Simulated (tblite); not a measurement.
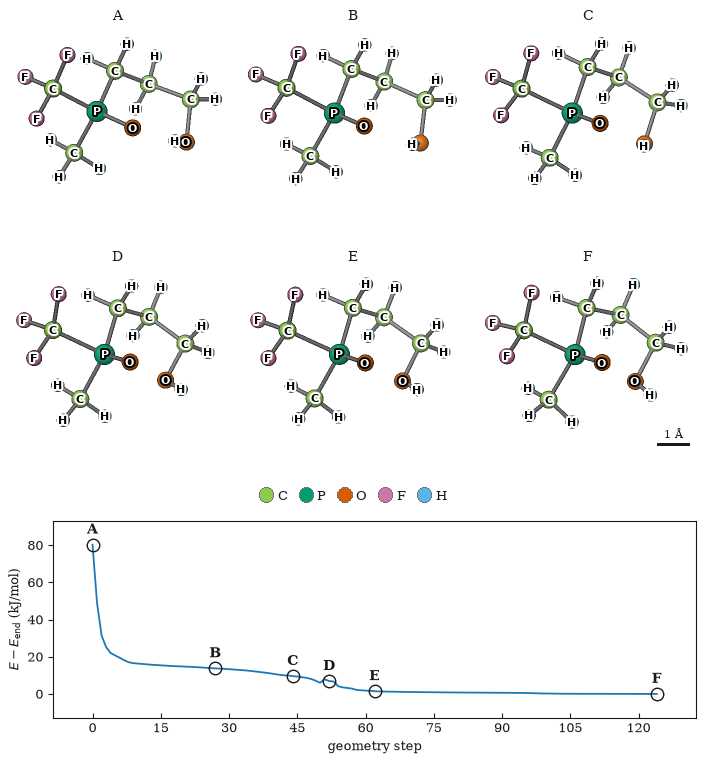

Frames of a relaxation of C₅H₁₀F₃O₂P, marked on the history of the run. Style: ball-and-stick. Shown at a tilt.

The calculation used tblite 0.8.0, GFN2-xTB geometry optimisation, gas phase. 

Describe the path.

Answer. After 124 geometry steps the energy has fallen by 80.3 kJ/mol. An O atom moves most after the best rigid fit: 0.68 Å. Largest moves by element: O 0.68 Å, H 0.61 Å, F 0.34 Å, C 0.32 Å, P 0.27 Å. Some distances before and after: O–P 3.161 → 2.396 Å, C–P 1.749 → 1.908 Å, C–P 1.798 → 1.857 Å, C–P 1.800 → 1.833 Å. Bond angles that change, for instance: O–P–C 117.6° → 105.1°, C–P–C 104.7° → 93.7°, C–P–C 105.5° → 115.5°. Among other motions, groups turn about C–O by about 70°. The run took 0.99 s on 1 thread of Arm Neoverse V2, on a shared host. From step 0 to 27: an O atom moves most (0.20 Å), energy −66.5 kJ/mol. From step 27 to 44: an O atom moves most (0.35 Å), energy −4.16 kJ/mol. From step 44 to 52: an O atom moves most (0.36 Å), energy −2.68 kJ/mol. From step 52 to 62: an O atom moves most (0.07 Å), energy −5.44 kJ/mol. From step 62 to 124: an H atom moves most (0.28 Å), energy −1.47 kJ/mol.

```json
{"step": "0", "E − E(0), kJ/mol": "0.00"}
{"step": "1", "E − E(0), kJ/mol": "-31.58"}
{"step": "2", "E − E(0), kJ/mol": "-48.92"}
{"step": "3", "E − E(0), kJ/mol": "-55.17"}
{"step": "4", "E − E(0), kJ/mol": "-58.34"}
{"step": "5", "E − E(0), kJ/mol": "-59.62"}
{"step": "6", "E − E(0), kJ/mol": "-60.88"}
{"step": "7", "E − E(0), kJ/mol": "-62.22"}
{"step": "8", "E − E(0), kJ/mol": "-63.27"}
{"step": "9", "E − E(0), kJ/mol": "-63.75"}
{"step": "10", "E − E(0), kJ/mol": "-63.97"}
{"step": "16", "E − E(0), kJ/mol": "-65.06"}
{"step": "22", "E − E(0), kJ/mol": "-65.78"}
{"step": "28", "E − E(0), kJ/mol": "-66.68"}
{"step": "34", "E − E(0), kJ/mol": "-67.73"}
{"step": "40", "E − E(0), kJ/mol": "-69.59"}
{"step": "46", "E − E(0), kJ/mol": "-71.33"}
{"step": "52", "E − E(0), kJ/mol": "-73.39"}
{"step": "58", "E − E(0), kJ/mol": "-78.10"}
{"step": "64", "E − E(0), kJ/mol": "-79.01"}
{"step": "70", "E − E(0), kJ/mol": "-79.25"}
{"step": "76", "E − E(0), kJ/mol": "-79.42"}
{"step": "82", "E − E(0), kJ/mol": "-79.55"}
{"step": "88", "E − E(0), kJ/mol": "-79.64"}
{"step": "94", "E − E(0), kJ/mol": "-79.75"}
{"step": "100", "E − E(0), kJ/mol": "-80.08"}
{"step": "106", "E − E(0), kJ/mol": "-80.21"}
{"step": "112", "E − E(0), kJ/mol": "-80.23"}
{"step": "118", "E − E(0), kJ/mol": "-80.27"}
{"step": "124", "E − E(0), kJ/mol": "-80.29"}
```
